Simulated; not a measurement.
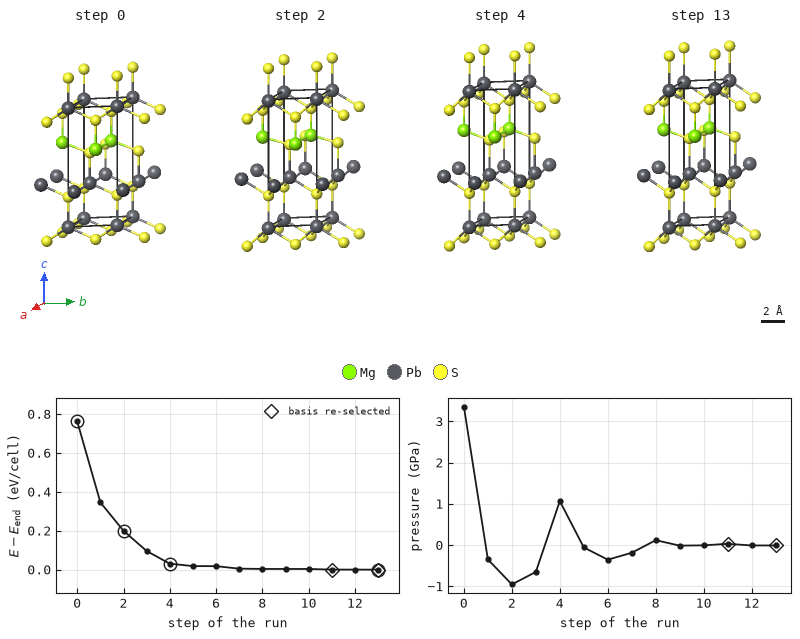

Frames of a relaxation of crystalline MgPb2S3 (built on the MnCd2Te3-156 type type), marked on the history of the run. The picture is a ball-and-stick view of the cell of the calculation, seen slightly off an axis.

All numbers below come from DFT, PBEsol, plane waves, PAW. (plane-wave cutoff 420 eV; k-point mesh 6 × 6 × 2; occupations fermi dirac; smearing width 0.03 eV; no spin polarisation; cell and atoms relaxed; force threshold 0.01 eV/Å; at most 120 steps)

Question: What happens along the run?

Answer: The energy falls by 0.762 eV per cell of the calculation in 11 accepted moves (13 points after the start). Largest force component: 1.4 eV/Å at the start, 0.0029 eV/Å at the end. The pressure goes from 3.36 to −0.01 GPa. At 2 points the geometry stayed and the basis and grid were re-selected for the new cell (energy shift of 3.3 meV per cell of the calculation at most each time). The atom that moves furthest relative to the cell is an S atom (0.40 Å along −c). Largest moves by element: S 0.40 Å, Pb 0.25 Å, Mg 0.05 Å. The volume changes by +0.5 %, with a = b 4.368 → 4.081 Å (−6.5 %), c 10.614 → 12.219 Å (+15.1 %). Among the contacts that change: Pb–S 2.701 → 3.148 Å, Pb–S 2.691 → 3.085 Å, Mg–S 2.635 → 2.444 Å, Pb–S 2.686 → 2.748 Å. Bond angles that change, for instance: S–Pb–S 108.8° → 95.9°, Pb–S–Pb 108.8° → 95.9°, S–Pb–S 108.6° → 96.5°. The space group stays P3m1 (No. 156). Energy changes below include the shifts from bases selected anew. From step 0 to 2: an S atom moves most (0.39 Å), volume +4.3 %, energy −0.562 eV per cell of the calculation. From step 2 to 4: an S atom moves most (0.09 Å), volume −5.5 %, energy −0.169 eV per cell of the calculation. From step 4 to 13: an S atom moves most (0.06 Å), volume +2.0 %, energy −30.5 meV per cell of the calculation.

The PBEsol relaxation behind this (6 atoms in its input) took 27 s on 2 threads of Intel Xeon 6975P-C (Granite Rapids), with a peak memory of 0.48 GiB. The command was `dft run input.yaml --threads 2 --pin off --max-ram 2211MiB --backend cpu --events-out ev --progress --plain --runs-dir out`. The host was shared with other jobs. The program was a development build.
